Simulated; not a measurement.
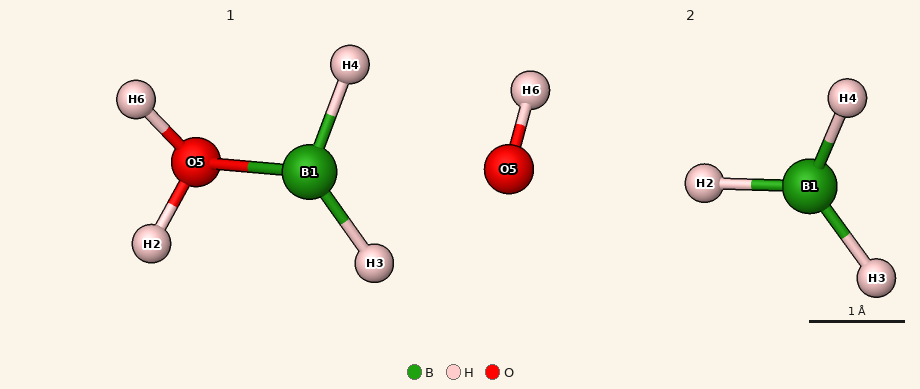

Two geometries of BH4O (multiplicity 2), drawn at one scale. One is the start of a relaxation, the other its converged end. The picture is a ball-and-stick view, seen at a tilt.

Computed with an electronic-structure code, UKS PBE-D4/def2-SVP. Settings: collinear spin; force threshold 0.03 eV/Å; at most 50 steps.

Which one is relaxed?

Structure 1 is the relaxed one. The run was meant to prepare an end point of a later path (reaction) calculation, from a guessed geometry; whether the relaxed structure still is that end point isn't judged here. The largest move after the best rigid fit is that of O5, 1.56 Å. By element the largest moves are O 1.56 Å, H 1.31 Å, B 0.45 Å. Near-neighbour distances that change, for instance: B1–O5 3.407 → 1.662 Å, H2–O5 2.205 → 0.979 Å, B1–H2 1.203 → 2.132 Å, O5–H6 0.989 → 0.979 Å. New bonds form, among them: B1–O5 (3.41 → 1.66 Å), H2–O5 (2.20 → 0.98 Å). Bonds break, among them: B1–H2 (1.20 → 2.13 Å). Among the angles between lasting bonds that change: H3–B1–H4 121.3° → 124.6°. Over 19 accepted moves (21 points after the start) the energy falls by 41.6 kcal/mol. The largest force component goes from 0.57 to 0.0036 eV/Å. The line search rejected the trial steps at points 16, 19 of the run, counted from 0. The forces were under the threshold at step 18 (counted from 0), but the run went on from there. The run took 32 s on 1 thread of Intel(R) Xeon(R) Platinum 8259CL CPU @ 2.50GHz (Skylake/Cascade Lake), with other jobs on the host, peak memory 0.13 GiB.

Limits of the set-up: the start holds two separate molecules, 2.2 Å apart at their closest, whose relative position is a soft coordinate.
